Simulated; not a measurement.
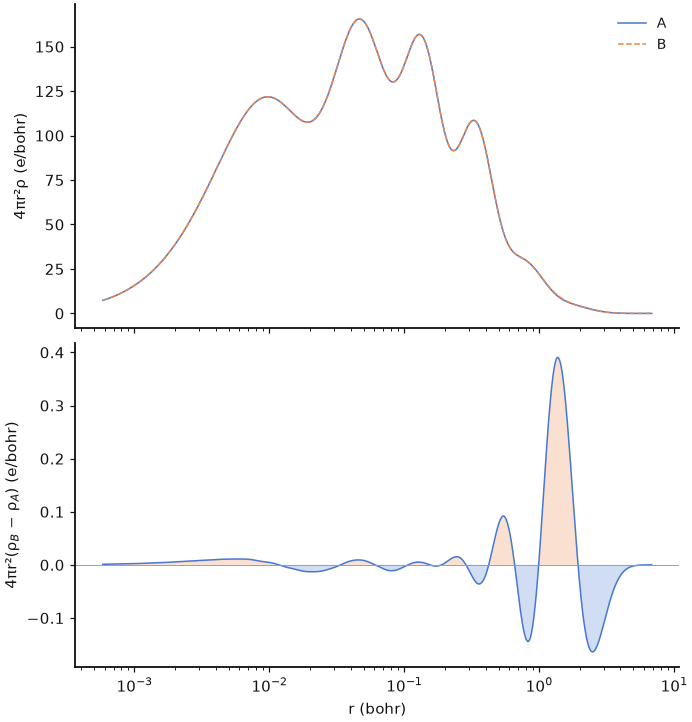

Rn³⁺ (Z = 86, 83 electrons) was computed in two configurations: [Xe] 4f14 5d10 6s1 6p4 (high spin); [Xe] 4f14 5d10 6s2 6p3 (high spin). Computed with the in-house radial solver: scalar-relativistic Kohn-Sham, PBEsol, spin-polarised, spherical densities, point nucleus.

The plot shows both radial densities and the radial density of run B less that of run A; on the logarithmic r axis, areas aren't charges.

Q: Assign A and B and describe the change of the density.

Answer: A is [Xe] 4f14 5d10 6s1 6p4 (high spin); B is [Xe] 4f14 5d10 6s2 6p3 (high spin). B holds 0.24 electrons more than A where the difference is positive (most at r = 1.4 bohr) and 0.24 electrons fewer where it is negative (most at r = 2.5 bohr), with no net change. The energy of B less that of A is −16.7 eV.

Two timed runs behind this took 0.44 s of wall time each, on one thread of Arm Neoverse N1. The hosts were shared with other jobs.
